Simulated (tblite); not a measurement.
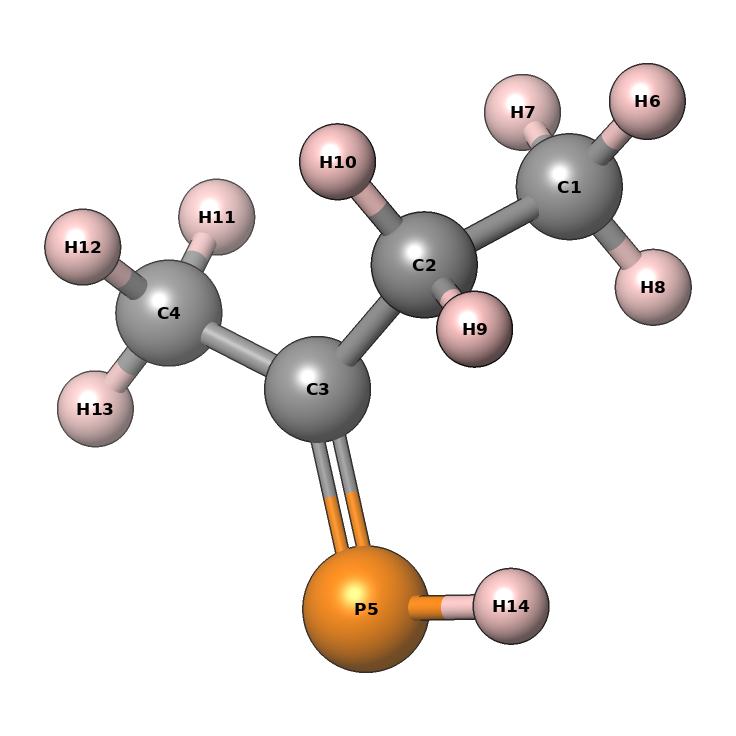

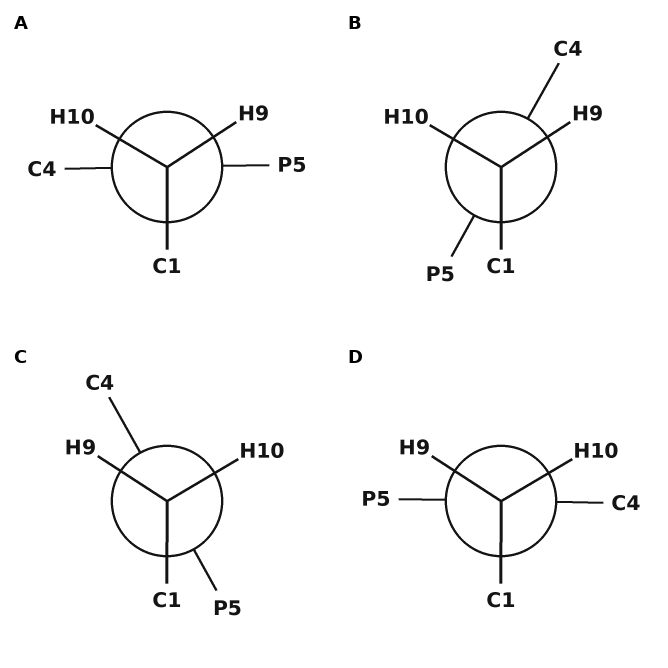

Atoms fade into the background with distance from the viewer. Bonds that would overlap in a projection are set slightly apart. Geometry: a distorted geometry made from a computed force field or distance geometry start structure, not a minimum.

Question: Which Newman projection shows the view along C2–C3, with C2 in front?

Answer: D. The torsion angle C1–C2–C3–P5 is 91°, about perpendicular.

The GFN2-xTB geometry optimisation behind this (14 atoms in its input) needed 0.27 s of wall time on one thread of Arm Neoverse V2, with a peak memory of 0.23 GiB. The host was shared with other jobs.
